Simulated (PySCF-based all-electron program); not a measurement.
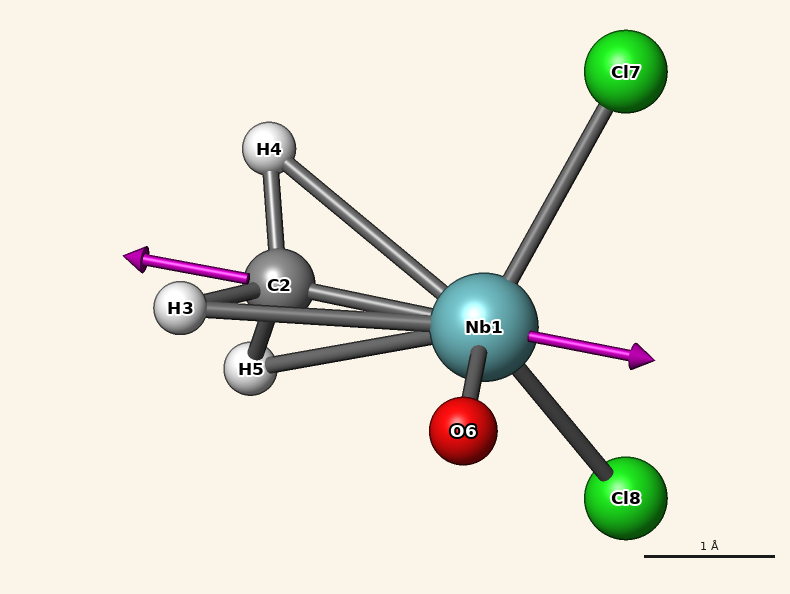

Arrows show the forces on the atoms, 0.08 Å of arrow for 1 eV/Å; forces under a tenth of the largest aren't drawn. The species is neutral and a spin singlet. Level of theory: PBE, all-electron, scalar-relativistic (Koelling-Harmon), large uncontracted Gaussian sets (PySCF-based all-electron program).

Q: Which bond do the forces act along most?

A: Nb1–C2, now 1.728 Å: the forces push its atoms apart, so a first step downhill lengthens it.

List the force components in the frame of the picture (x right, y up, z towards the viewer), in eV/Å.

```json
{"atom": "Nb1", "Fx": "12.15", "Fy": "−2.36", "Fz": "4.38"}
{"atom": "C2", "Fx": "−12.14", "Fy": "2.25", "Fz": "−3.86"}
{"atom": "H3", "Fx": "−0.28", "Fy": "0.07", "Fz": "−0.20"}
{"atom": "H4", "Fx": "0.00", "Fy": "0.10", "Fz": "−0.15"}
{"atom": "H5", "Fx": "−0.08", "Fy": "−0.06", "Fz": "−0.13"}
{"atom": "O6", "Fx": "−0.39", "Fy": "−0.24", "Fz": "0.40"}
{"atom": "Cl7", "Fx": "0.37", "Fy": "0.82", "Fz": "0.16"}
{"atom": "Cl8", "Fx": "0.38", "Fy": "−0.57", "Fz": "−0.59"}
```
